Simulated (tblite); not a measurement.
## C₃H₉BO: geometry relaxation

The run: geometry relaxation of C₃H₉BO, SMILES CCB(C)O. Method and program: GFN2-xTB geometry optimisation, gas phase (tblite 0.8.0).

It belongs to a series of runs on one base structure; here: constitutional isomer.

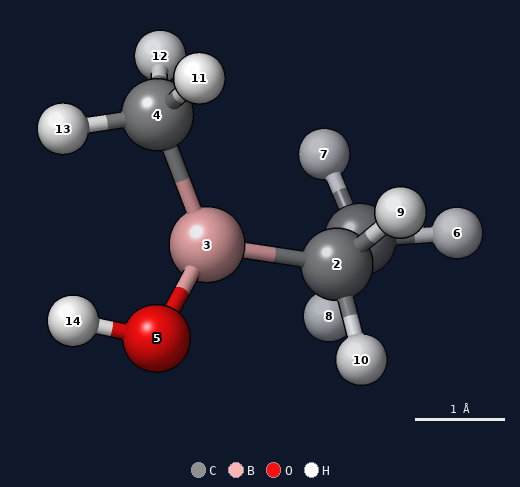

The input geometry (ball-and-stick view, seen at a tilt; atoms are numbered from 1 in the order of the input). Bond lengths as drawn: B–C 1.56 to 1.61 Å, B–O 1.48 Å, C–C 1.50 Å, C–H 1.10 to 1.13 Å and H–O 0.98 Å.

Results in brief:

- outcome: converged
- total energy: −444.7222 eV
- hardware: 1 CPU thread, shared host
- peak memory: 0.18 GiB

The input:
```
{"job": {"kind": "relax", "xc": "GFN2-xTB", "basis": "xTB"}, "charge": 0, "multiplicity": 1}
C      1.897900     0.019600    -0.051000
C      0.804800    -0.222700     0.945200
B     -0.623400    -0.417400     0.344800
C     -1.536800     0.838300    -0.096500
O     -1.412400    -1.537500     0.902100
H      2.771700     0.410400     0.509600
H      1.660300     0.792700    -0.805600
H      2.177800    -0.952000    -0.480200
H      0.835400     0.594500     1.685100
H      1.073500    -1.152100     1.532600
H     -1.859200     1.439000     0.769100
H     -1.061800     1.419500    -0.896500
H     -2.480300     0.387700    -0.496300
H     -2.248100    -1.620500     0.395500
```

The first line tells a small driver script what to run in tblite; the rest is the geometry in Å.

Run as:
```bash
OMP_NUM_THREADS=1 python <driver script> task.json out
```

The program's output:
```
step      E/eV     max force
  0    -443.89936    3.965
  1    -444.30815    2.285
  2    -444.47976    2.081
  3    -444.55403    0.859
  4    -444.60306    0.428
  5    -444.61403    0.435
  6    -444.63947    0.356
  7    -444.64704    0.253
  8    -444.65413    0.189
  9    -444.65968    0.183
 10    -444.66431    0.211
 11    -444.66744    0.181
 12    -444.67023    0.150
 13    -444.67309    0.146
 14    -444.67627    0.163
 15    -444.67973    0.139
 16    -444.68366    0.186
 17    -444.68826    0.184
 18    -444.69327    0.182
 19    -444.69782    0.196
 20    -444.70128    0.151
 21    -444.70382    0.120
 22    -444.70609    0.119
 23    -444.70829    0.128
 24    -444.71007    0.104
 25    -444.71136    0.078
 26    -444.71245    0.082
 27    -444.71355    0.115
 28    -444.71464    0.105
 29    -444.71555    0.071
 30    -444.71625    0.081
 31    -444.71688    0.084
 32    -444.71755    0.077
 33    -444.71814    0.060
 34    -444.71852    0.044
 35    -444.71875    0.039
 36    -444.71896    0.040
 37    -444.71921    0.045
 38    -444.71943    0.041
 39    -444.71958    0.029
 40    -444.71967    0.029
 41    -444.71978    0.041
 42    -444.71998    0.050
 43    -444.72028    0.055
 44    -444.72062    0.054
 45    -444.72090    0.046
 46    -444.72110    0.047
 47    -444.72128    0.041
 48    -444.72146    0.038
 49    -444.72161    0.027
 50    -444.72170    0.025
 51    -444.72178    0.023
 52    -444.72188    0.029
 53    -444.72201    0.030
 54    -444.72211    0.028
 55    -444.72216    0.020
 56    -444.72218    0.015
 57    -444.72220    0.012
 58    -444.72223    0.010
 59    -444.72225    0.010
```

Trajectory as extended XYZ (Å, eV, eV/Å), 16 of the 60 frames kept, from step=0 to step=59:
```
14
Properties=species:S:1:pos:R:3:forces:R:3 step=0 energy=-443.89936
C     1.8979    0.0196   -0.0510    1.4410   0.4080  -0.1240
C     0.8048   -0.2227    0.9452    0.1300  -1.0890   1.2450
B    -0.6234   -0.4174    0.3448   -2.7870  -0.8670   2.6840
C    -1.5368    0.8383   -0.0965   -0.4610  -1.2230  -0.9100
O    -1.4124   -1.5375    0.9021    1.1100   1.6400  -2.3580
H     2.7717    0.4104    0.5096   -0.1700  -0.3000  -0.4780
H     1.6603    0.7927   -0.8056   -0.0400  -0.6940   0.2470
H     2.1778   -0.9520   -0.4802   -0.0170   0.6260  -0.3570
H     0.8354    0.5945    1.6851   -0.3900  -0.1790  -0.2930
H     1.0735   -1.1521    1.5326   -0.1770   0.8680  -0.4690
H    -1.8592    1.4390    0.7691    0.5690  -0.1580  -0.5370
H    -1.0618    1.4195   -0.8965   -0.3900   0.1800   0.5170
H    -2.4803    0.3877   -0.4963    0.5140   0.6860   0.0110
H    -2.2481   -1.6205    0.3955    0.6690   0.1000   0.8230
14
Properties=species:S:1:pos:R:3:forces:R:3 step=4 energy=-444.60306
C     1.9203    0.0197   -0.0368   -0.0420  -0.0530   0.0440
C     0.7972   -0.2444    0.9732    0.1190   0.0340   0.1730
B    -0.7093   -0.3860    0.4898    0.0270  -0.4240  -0.0540
C    -1.5502    0.7951   -0.1223   -0.2180   0.1060  -0.0430
O    -1.3495   -1.5300    0.7928    0.1350  -0.1290  -0.2370
H     2.7935    0.4003    0.4918    0.0440  -0.0880  -0.0700
H     1.6518    0.7507   -0.7943   -0.1380  -0.0240   0.0060
H     2.1872   -0.9158   -0.5188    0.0470   0.0550  -0.1750
H     0.8074    0.5858    1.6767   -0.0140   0.1310   0.2040
H     1.0785   -1.1363    1.5329   -0.0080  -0.0120   0.1080
H    -1.8160    1.4253    0.7198   -0.0480   0.2820   0.0750
H    -1.0819    1.4270   -0.8645    0.1270   0.0080  -0.0450
H    -2.4885    0.4221   -0.5238   -0.1190   0.0860  -0.2140
H    -2.2411   -1.6141    0.4414    0.0890   0.0260   0.2290
14
Properties=species:S:1:pos:R:3:forces:R:3 step=8 energy=-444.65413
C     1.9156    0.0131   -0.0313   -0.0630   0.0070   0.0040
C     0.8035   -0.2404    1.0015   -0.0470  -0.0200  -0.0940
B    -0.7084   -0.4071    0.4854    0.0370   0.1540  -0.0600
C    -1.5713    0.8015   -0.1201    0.1020  -0.0300   0.0460
O    -1.3134   -1.5743    0.7442    0.0390   0.0190  -0.0550
H     2.8057    0.3833    0.4747    0.0080   0.0000  -0.0380
H     1.6226    0.7404   -0.7845   -0.0810   0.0730   0.0820
H     2.1912   -0.9013   -0.5532   -0.1260  -0.0350   0.0420
H     0.8026    0.5995    1.7070    0.0400  -0.1030  -0.0610
H     1.0816   -1.1358    1.5608   -0.0080   0.0780   0.0870
H    -1.8202    1.4662    0.7108   -0.0790  -0.0260  -0.1200
H    -1.0656    1.4193   -0.8600    0.0450  -0.1190   0.0600
H    -2.5082    0.4501   -0.5638    0.1190   0.1250   0.0760
H    -2.2364   -1.6149    0.4862    0.0140  -0.1210   0.0330
14
Properties=species:S:1:pos:R:3:forces:R:3 step=12 energy=-444.67023
C     1.9055    0.0124   -0.0313    0.0000   0.0080  -0.0260
C     0.8011   -0.2430    1.0013    0.0220   0.0070   0.0700
B    -0.7042   -0.4030    0.4773   -0.0460  -0.0570   0.0990
C    -1.5629    0.8037   -0.1132    0.0000   0.0570  -0.0400
O    -1.2927   -1.5827    0.7160    0.0100  -0.0270   0.0440
H     2.8080    0.3756    0.4601   -0.0360  -0.0160  -0.0170
H     1.5957    0.7523   -0.7651   -0.0160   0.0330   0.0150
H     2.1649   -0.9027   -0.5588   -0.0990  -0.0050  -0.0290
H     0.8074    0.5908    1.7073   -0.0240   0.0960  -0.0120
H     1.0791   -1.1226    1.5844   -0.0120  -0.0480  -0.0340
H    -1.8362    1.4819    0.6923    0.0440   0.0530   0.0600
H    -1.0419    1.3992   -0.8531    0.1330   0.0540  -0.0420
H    -2.4974    0.4779   -0.5672   -0.0170  -0.0820  -0.0300
H    -2.2272   -1.6402    0.5077    0.0410  -0.0720  -0.0580
14
Properties=species:S:1:pos:R:3:forces:R:3 step=16 energy=-444.68366
C     1.8859    0.0132   -0.0350   -0.0890  -0.0020   0.0290
C     0.7987   -0.2401    1.0164   -0.0850   0.0610   0.0310
B    -0.7103   -0.4024    0.4997    0.0000   0.0240  -0.0740
C    -1.5497    0.8180   -0.1150    0.0440  -0.1010   0.0640
O    -1.2735   -1.5986    0.7078   -0.0180   0.0200   0.0940
H     2.8015    0.3628    0.4410   -0.0100  -0.0770  -0.0190
H     1.5657    0.7746   -0.7424    0.0060  -0.0300  -0.0340
H     2.1058   -0.9053   -0.5741   -0.0220   0.0670  -0.0710
H     0.8058    0.6093    1.7022    0.0190   0.0300   0.0880
H     1.0750   -1.1226    1.5968    0.0320   0.0490  -0.0020
H    -1.8334    1.5068    0.6835    0.0990  -0.0080  -0.0880
H    -0.9846    1.3912   -0.8514   -0.1200  -0.0690   0.1240
H    -2.4820    0.4834   -0.5767    0.1280   0.0570  -0.0480
H    -2.2056   -1.6907    0.5050    0.0150  -0.0210  -0.0940
14
Properties=species:S:1:pos:R:3:forces:R:3 step=20 energy=-444.70128
C     1.8396    0.0158   -0.0369    0.0110   0.0260  -0.0420
C     0.7809   -0.2208    1.0473    0.0800   0.0070  -0.0320
B    -0.7179   -0.4054    0.5229    0.0500  -0.0480   0.1090
C    -1.5225    0.8158   -0.1059   -0.0200  -0.0050  -0.0480
O    -1.2548   -1.6146    0.7226   -0.0220   0.0010   0.0000
H     2.7852    0.3218    0.4095   -0.0210  -0.0600   0.0010
H     1.5252    0.7998   -0.7206   -0.0180   0.0310  -0.0240
H     2.0129   -0.8906   -0.6131   -0.0500   0.0190   0.0010
H     0.8074    0.6422    1.7194    0.0090  -0.1070   0.0530
H     1.0758   -1.1067    1.6136    0.0140   0.1190   0.0920
H    -1.8030    1.5395    0.6576   -0.0060  -0.0710   0.0600
H    -0.9265    1.3677   -0.8254    0.0490   0.0010  -0.0750
H    -2.4351    0.5003   -0.6053   -0.0860   0.0200  -0.0390
H    -2.1678   -1.7654    0.4723    0.0100   0.0660  -0.0570
14
Properties=species:S:1:pos:R:3:forces:R:3 step=24 energy=-444.71007
C     1.8176    0.0219   -0.0452   -0.0160  -0.0170   0.0290
C     0.7818   -0.2101    1.0601   -0.0490  -0.0190   0.0750
B    -0.7172   -0.4106    0.5462   -0.0360   0.0380  -0.0800
C    -1.5112    0.8104   -0.1107    0.0090  -0.0150  -0.0170
O    -1.2499   -1.6228    0.7337   -0.0010  -0.0030  -0.0130
H     2.7759    0.2904    0.3933    0.0380   0.0240  -0.0390
H     1.5038    0.8189   -0.7153    0.0210   0.0250   0.0400
H     1.9572   -0.8805   -0.6346   -0.0450  -0.0230  -0.0220
H     0.8116    0.6421    1.7413    0.0170   0.0820  -0.0070
H     1.0850   -1.0789    1.6422    0.0770  -0.0650   0.0260
H    -1.7878    1.5362    0.6544   -0.0110  -0.0670  -0.0080
H    -0.8941    1.3525   -0.8239   -0.0130  -0.0290  -0.0030
H    -2.4250    0.5139   -0.6252    0.0110  -0.0040   0.0320
H    -2.1485   -1.7839    0.4417   -0.0030   0.0730  -0.0130
14
Properties=species:S:1:pos:R:3:forces:R:3 step=28 energy=-444.71464
C     1.8052    0.0215   -0.0431    0.0170   0.0000   0.0080
C     0.7799   -0.2075    1.0779    0.0710   0.0200  -0.0280
B    -0.7164   -0.4116    0.5477    0.0800  -0.0450   0.0500
C    -1.5050    0.8035   -0.1175    0.0060  -0.0190   0.0150
O    -1.2502   -1.6232    0.7354   -0.0100   0.0070  -0.0400
H     2.7767    0.2783    0.3773   -0.0130  -0.0360  -0.0180
H     1.4991    0.8318   -0.7027   -0.0210  -0.0140   0.0630
H     1.9208   -0.8779   -0.6458   -0.0340   0.0300   0.0300
H     0.8168    0.6549    1.7490   -0.0090  -0.0070  -0.0290
H     1.1031   -1.0740    1.6597   -0.0350   0.0410  -0.0240
H    -1.7830    1.5191    0.6545    0.0070   0.0280  -0.0010
H    -0.8827    1.3418   -0.8273   -0.0280   0.0210  -0.0070
H    -2.4220    0.5164   -0.6290    0.0030  -0.0500  -0.0150
H    -2.1429   -1.7736    0.4217   -0.0340   0.0230  -0.0030
14
Properties=species:S:1:pos:R:3:forces:R:3 step=31 energy=-444.71688
C     1.7967    0.0212   -0.0405    0.0290   0.0190  -0.0300
C     0.7846   -0.2032    1.0877   -0.0210  -0.0040  -0.0090
B    -0.7080   -0.4154    0.5547   -0.0500   0.0120  -0.0260
C    -1.4982    0.7971   -0.1182    0.0030   0.0160   0.0110
O    -1.2484   -1.6257    0.7288    0.0100  -0.0350   0.0010
H     2.7770    0.2638    0.3625    0.0420  -0.0380   0.0250
H     1.4887    0.8408   -0.6838   -0.0290   0.0390  -0.0090
H     1.8872   -0.8726   -0.6523   -0.0030  -0.0180  -0.0120
H     0.8191    0.6645    1.7502    0.0000   0.0010   0.0080
H     1.1101   -1.0657    1.6701   -0.0080   0.0040   0.0280
H    -1.7784    1.5156    0.6506    0.0060   0.0260   0.0020
H    -0.8751    1.3354   -0.8277   -0.0200   0.0160  -0.0030
H    -2.4151    0.5131   -0.6342    0.0410  -0.0710   0.0170
H    -2.1409   -1.7696    0.4101    0.0010   0.0330  -0.0030
14
Properties=species:S:1:pos:R:3:forces:R:3 step=35 energy=-444.71875
C     1.7974    0.0228   -0.0410   -0.0200  -0.0140   0.0100
C     0.7866   -0.2014    1.0903    0.0010  -0.0030   0.0080
B    -0.7051   -0.4173    0.5547    0.0220   0.0100   0.0120
C    -1.4952    0.7940   -0.1171    0.0000   0.0050   0.0000
O    -1.2494   -1.6278    0.7237    0.0050   0.0290  -0.0110
H     2.7845    0.2496    0.3584   -0.0200  -0.0180  -0.0040
H     1.4837    0.8504   -0.6731    0.0390  -0.0030  -0.0030
H     1.8718   -0.8711   -0.6558    0.0110   0.0200  -0.0310
H     0.8201    0.6694    1.7494   -0.0080  -0.0080   0.0020
H     1.1133   -1.0602    1.6781   -0.0040   0.0030   0.0110
H    -1.7762    1.5137    0.6504   -0.0270   0.0050  -0.0090
H    -0.8815    1.3371   -0.8308    0.0050  -0.0010  -0.0050
H    -2.4069    0.4930   -0.6313   -0.0080  -0.0150   0.0180
H    -2.1438   -1.7527    0.4020    0.0050  -0.0100   0.0030
14
Properties=species:S:1:pos:R:3:forces:R:3 step=39 energy=-444.71958
C     1.7938    0.0210   -0.0409    0.0270   0.0010  -0.0110
C     0.7869   -0.2012    1.0943    0.0170   0.0060  -0.0070
B    -0.7021   -0.4142    0.5574   -0.0100   0.0000   0.0020
C    -1.4934    0.7942   -0.1164   -0.0120   0.0000   0.0010
O    -1.2472   -1.6246    0.7192    0.0000  -0.0130   0.0140
H     2.7839    0.2365    0.3557    0.0050  -0.0100   0.0130
H     1.4890    0.8558   -0.6679    0.0140   0.0020   0.0150
H     1.8636   -0.8658   -0.6667   -0.0190   0.0010   0.0010
H     0.8191    0.6712    1.7509    0.0120   0.0090   0.0020
H     1.1141   -1.0569    1.6862   -0.0020  -0.0050  -0.0100
H    -1.7813    1.5157    0.6467   -0.0160   0.0080  -0.0060
H    -0.8818    1.3364   -0.8327   -0.0130  -0.0050  -0.0020
H    -2.4032    0.4808   -0.6264   -0.0100   0.0110  -0.0070
H    -2.1420   -1.7494    0.3985    0.0070  -0.0050  -0.0050
14
Properties=species:S:1:pos:R:3:forces:R:3 step=43 energy=-444.72028
C     1.7950    0.0194   -0.0418   -0.0410   0.0050   0.0370
C     0.7906   -0.1976    1.0971   -0.0540  -0.0030   0.0050
B    -0.7014   -0.4123    0.5626    0.0020   0.0080   0.0010
C    -1.4955    0.7937   -0.1151   -0.0150  -0.0060  -0.0020
O    -1.2439   -1.6252    0.7208    0.0140   0.0210  -0.0030
H     2.7870    0.2177    0.3558    0.0460  -0.0220  -0.0060
H     1.4979    0.8650   -0.6561    0.0100   0.0340  -0.0110
H     1.8434   -0.8605   -0.6784    0.0140  -0.0130   0.0080
H     0.8243    0.6765    1.7525    0.0220  -0.0160  -0.0180
H     1.1149   -1.0538    1.6903    0.0060   0.0060  -0.0160
H    -1.7911    1.5209    0.6400    0.0080  -0.0090  -0.0010
H    -0.8839    1.3321   -0.8344   -0.0070  -0.0010   0.0040
H    -2.4026    0.4749   -0.6266   -0.0140   0.0010  -0.0100
H    -2.1354   -1.7513    0.3914    0.0090  -0.0050   0.0100
14
Properties=species:S:1:pos:R:3:forces:R:3 step=47 energy=-444.72128
C     1.8018    0.0180   -0.0387    0.0180   0.0050  -0.0230
C     0.7904   -0.1959    1.0945    0.0250   0.0140  -0.0040
B    -0.7025   -0.4053    0.5639   -0.0070   0.0070  -0.0160
C    -1.5076    0.7933   -0.1147   -0.0010   0.0040  -0.0140
O    -1.2400   -1.6200    0.7226   -0.0010  -0.0030  -0.0050
H     2.7986    0.1954    0.3631   -0.0300  -0.0240  -0.0150
H     1.5230    0.8753   -0.6476    0.0050   0.0000   0.0170
H     1.8414   -0.8569   -0.6846    0.0010   0.0110   0.0220
H     0.8342    0.6764    1.7498   -0.0050   0.0130   0.0200
H     1.1133   -1.0545    1.6849   -0.0160  -0.0020  -0.0050
H    -1.8084    1.5242    0.6344    0.0140  -0.0140   0.0140
H    -0.9010    1.3314   -0.8382    0.0030   0.0060  -0.0040
H    -2.4131    0.4655   -0.6240   -0.0050  -0.0050  -0.0020
H    -2.1309   -1.7475    0.3925   -0.0010  -0.0140   0.0160
14
Properties=species:S:1:pos:R:3:forces:R:3 step=51 energy=-444.72178
C     1.7990    0.0185   -0.0392   -0.0050  -0.0030   0.0130
C     0.7913   -0.1894    1.0983   -0.0150   0.0000  -0.0010
B    -0.7025   -0.4015    0.5662    0.0080  -0.0060  -0.0060
C    -1.5097    0.7926   -0.1169    0.0100  -0.0020  -0.0030
O    -1.2340   -1.6194    0.7223    0.0090  -0.0010   0.0020
H     2.8004    0.1697    0.3577    0.0170   0.0090   0.0100
H     1.5314    0.8885   -0.6339    0.0100  -0.0010  -0.0080
H     1.8205   -0.8509   -0.6918   -0.0180  -0.0010  -0.0150
H     0.8399    0.6829    1.7542   -0.0090  -0.0070  -0.0010
H     1.1115   -1.0502    1.6872   -0.0110   0.0050  -0.0010
H    -1.8114    1.5249    0.6305    0.0070  -0.0120   0.0040
H    -0.9004    1.3282   -0.8399   -0.0090   0.0120  -0.0110
H    -2.4137    0.4608   -0.6269    0.0050   0.0070   0.0040
H    -2.1230   -1.7550    0.3901    0.0030  -0.0020   0.0130
14
Properties=species:S:1:pos:R:3:forces:R:3 step=55 energy=-444.72216
C     1.8018    0.0181   -0.0377    0.0020   0.0010  -0.0020
C     0.7904   -0.1853    1.0973    0.0040  -0.0110   0.0000
B    -0.7011   -0.3993    0.5621    0.0040  -0.0040  -0.0020
C    -1.5114    0.7923   -0.1203   -0.0030   0.0000  -0.0020
O    -1.2285   -1.6184    0.7228   -0.0030   0.0050   0.0050
H     2.8055    0.1561    0.3603   -0.0080  -0.0070  -0.0010
H     1.5458    0.8943   -0.6286    0.0010   0.0050   0.0010
H     1.8103   -0.8471   -0.6971    0.0020   0.0100   0.0080
H     0.8401    0.6843    1.7568   -0.0100  -0.0030  -0.0170
H     1.1044   -1.0488    1.6851    0.0070  -0.0040   0.0100
H    -1.8130    1.5200    0.6315    0.0070   0.0040   0.0000
H    -0.9088    1.3326   -0.8457   -0.0040   0.0030   0.0050
H    -2.4167    0.4584   -0.6258   -0.0050   0.0020  -0.0070
H    -2.1194   -1.7580    0.3971    0.0060  -0.0010   0.0030
14
Properties=species:S:1:pos:R:3:forces:R:3 step=59 energy=-444.72225
C     1.8019    0.0186   -0.0377    0.0020  -0.0030  -0.0010
C     0.7904   -0.1870    1.0966   -0.0030   0.0030  -0.0040
B    -0.7006   -0.4001    0.5607   -0.0050  -0.0020  -0.0010
C    -1.5114    0.7923   -0.1208    0.0020   0.0000   0.0000
O    -1.2285   -1.6184    0.7240   -0.0020  -0.0040   0.0030
H     2.8051    0.1568    0.3611    0.0000  -0.0010   0.0000
H     1.5455    0.8946   -0.6293    0.0020  -0.0020   0.0100
H     1.8115   -0.8467   -0.6962    0.0040   0.0010  -0.0060
H     0.8373    0.6838    1.7541   -0.0040   0.0030  -0.0010
H     1.1049   -1.0496    1.6861    0.0040   0.0070  -0.0020
H    -1.8106    1.5197    0.6324   -0.0010  -0.0020   0.0000
H    -0.9093    1.3341   -0.8453    0.0020   0.0000  -0.0020
H    -2.4174    0.4603   -0.6269    0.0020   0.0030   0.0040
H    -2.1192   -1.7589    0.3989   -0.0030  -0.0010   0.0010
```

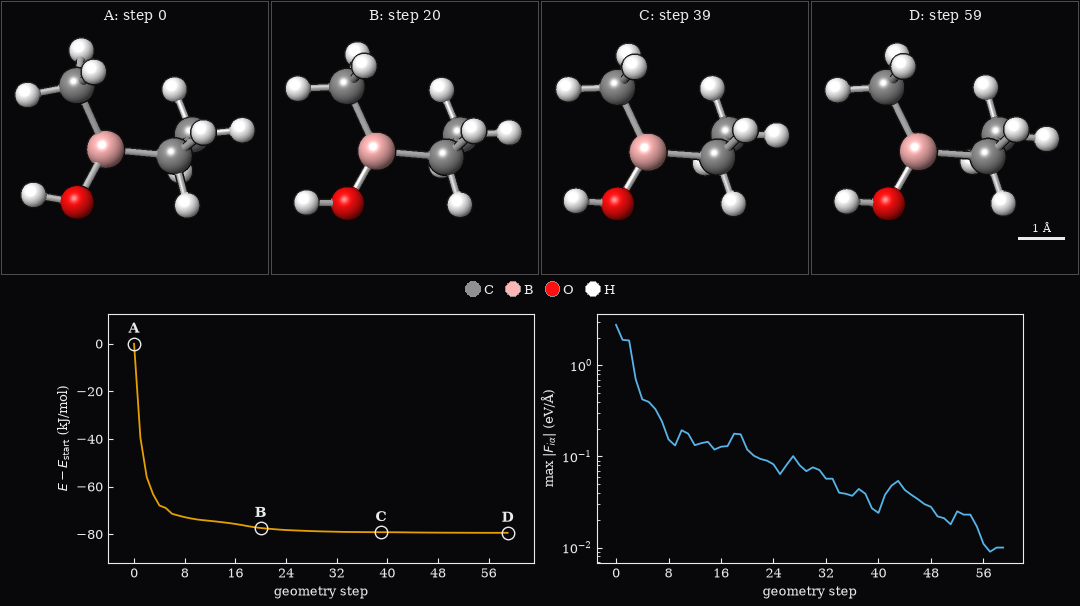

Frames of the relaxation (ball-and-stick view, seen at a tilt) above the curves, on which the letters mark them (steps are counted from 0).

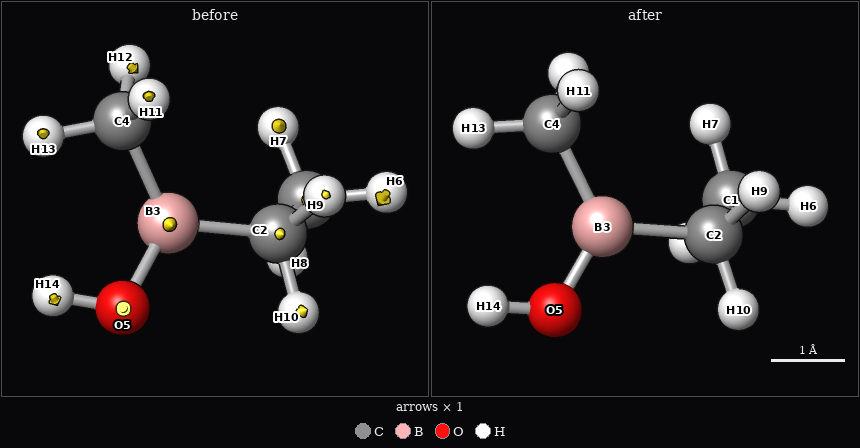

Before (left) and after (right) the relaxation, at one scale (ball-and-stick view, seen at a tilt). The yellow arrows give the displacements, at true length. The atom that moves furthest after the best rigid fit is H8 (0.44 Å). Largest moves by element: H 0.44 Å, O 0.26 Å, B 0.23 Å, C 0.16 Å. Distances before and after: B3–O5 1.479 → 1.338 Å, C2–H10 1.132 → 1.091 Å, C2–B3 1.561 → 1.599 Å, C1–C2 1.499 → 1.534 Å. Among the angles that change: C4–B3–O5 113.0° → 122.2°, B3–O5–H14 108.9° → 117.3°, B3–C4–H13 105.2° → 113.2°. The energy falls by 79.4 kJ/mol in 59 geometry steps. Largest force component: 2.8 eV/Å at the start, 0.01 eV/Å at the end. (Atoms are counted from 1 in the order of the input.)

The GFN2-xTB geometry optimisation behind this (14 atoms in its input) took 0.17 s (wall time) on one thread of Arm Neoverse V2. The machine was shared, so the time is rough.
